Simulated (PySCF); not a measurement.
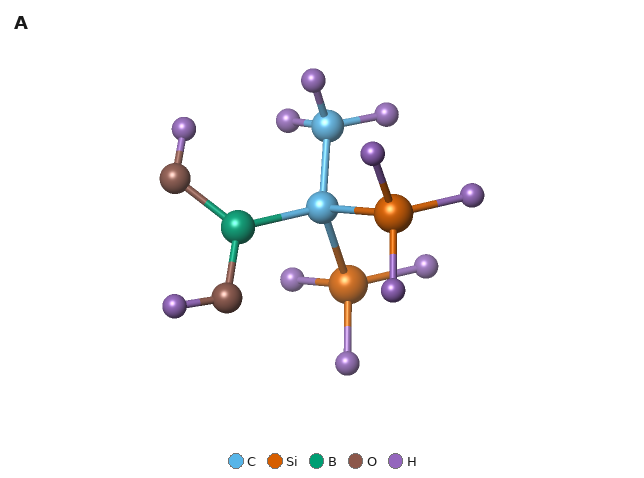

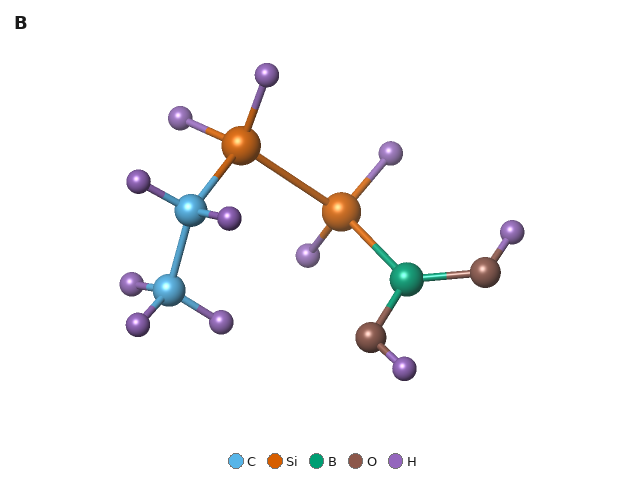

2 stationary structures of one formula. Geometries: GFN2-xTB. Electronic energies: PBE0/pcSseg-1 (PySCF 2.14.0), without zero-point energy. No frequency run is at hand to confirm each as a minimum. Each is one conformer, not always the lowest.

### Are they conformers, stereoisomers or constitutional isomers?

They are constitutional isomers of C2H11BO2Si2: A `CC([SiH3])([SiH3])B(O)O`, B `CC[SiH2][SiH2]B(O)O`.

### Which structure is the most stable?

A is lowest; B lies 0.220 eV above it.

The geometry is semi-empirical. Around B, Si such bond lengths and angles can be off by a tenth of an ångström or more and by several degrees, and values that hang on the shape move with them.

Timing: of two timed runs behind this (PBE0/pcSseg-1 NMR shielding; inputs of 18 atoms), the shorter took 50 s of wall time and the longer 51 s, on one thread of Arm Neoverse N1. The hosts were shared with other jobs, which can slow a run.
